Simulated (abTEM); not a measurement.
# AlFe seen along [110] in a scanning transmission electron microscope

AlFe, cubic, space group Pm3̄m (No. 221), a = 2.885 Å. Multislice simulation (abTEM) with 300 keV electrons focused to a probe of 18 mrad half-angle, through 41 Å of crystal along [110], averaged over 2 snapshots of vibrating atoms. The potential is that of free atoms plus the change by bonding from a density by PBE in GPAW (a 450 eV cutoff and 8 × 8 × 8 k-points). The annular bright-field detector collects from 9 to 18 mrad. Columns that are equal by symmetry are averaged. Symbols in the lower left quarter mark the atom columns.

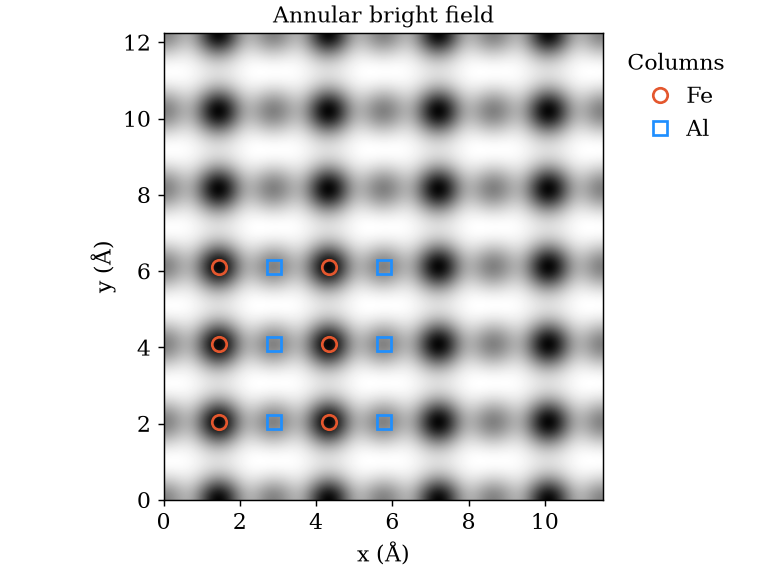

In the annular bright field atoms are dark: the Fe column lies about 21 % under the open gap and Al about 10 %.

The run (abTEM, STEM image, AlFe) took 19 s on 1 thread of Arm Neoverse V1, shared host.
